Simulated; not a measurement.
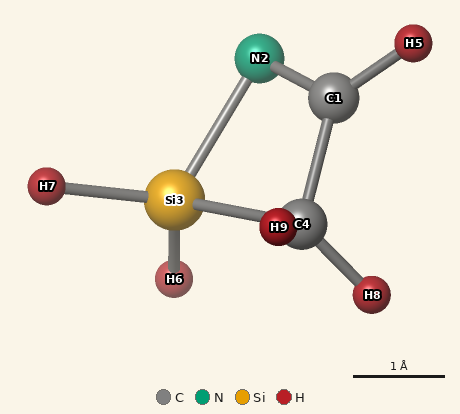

C$_{2}$H$_{5}$NSi, before the relaxation. A ball-and-stick model, seen at a tilt.

It is one of the separated reactants of a reaction.

Computed with RKS PBE0-D4/def2-TZVP.

Input file:
```yaml
crystal:
  periodic: [false, false, false]
  atoms:
    - {symbol: C, position_ang: [0.238396, -0.893272, -0.764938]}
    - {symbol: N, position_ang: [0.675173, 0.164883, -1.379731]}
    - {symbol: Si, position_ang: [0.138271, 1.161874, 0.048183]}
    - {symbol: C, position_ang: [-0.369319, -0.600320, 0.604859]}
    - {symbol: H, position_ang: [0.308421, -1.915405, -1.213193]}
    - {symbol: H, position_ang: [-0.954936, 2.152533, -0.242938]}
    - {symbol: H, position_ang: [1.246422, 1.847821, 0.798351]}
    - {symbol: H, position_ang: [-1.448154, -0.847412, 0.692978]}
    - {symbol: H, position_ang: [0.165723, -1.070703, 1.456430]}
basis:
  gaussian: {orbitals: def2-TZVP}
hamiltonian: {xc: pbe0, dispersion: d4}
relax: {f_tol: 0.005, max_steps: 200}
```

Run as
```bash
dft run in.yaml --threads 2 --pin off --events-out ev --progress --plain --max-ram 4352MiB
```

### What does the optimiser find from here?

The largest moves after the best rigid fit, 0.034 Å, are those of H5, H6 and H7. Largest moves by element: H 0.034 Å, N 0.027 Å, Si 0.023 Å, C 0.014 Å. Near-neighbour distances that change, for instance: N2–Si3 1.822 → 1.783 Å, Si3–C4 1.916 → 1.888 Å, C1–H5 1.118 → 1.098 Å, C4–H8 1.110 → 1.092 Å. The energy falls by 0.056 eV in 6 geometry steps. Largest force component: 1.1 eV/Å at the start, 0.0003 eV/Å at the end. Cost: 22 s on 2 threads of Arm Neoverse V2 (shared host).

The structure at the end:

```xyz
9

C     0.2358   -0.8821   -0.7569
N     0.6643    0.1683   -1.3550
Si    0.1369    1.1395    0.0444
C    -0.3683   -0.5913    0.6055
H     0.3066   -1.8841   -1.2001
H    -0.9412    2.1213   -0.2435
H     1.2314    1.8205    0.7842
H    -1.4296   -0.8358    0.6838
H     0.1642   -1.0565    1.4376
```
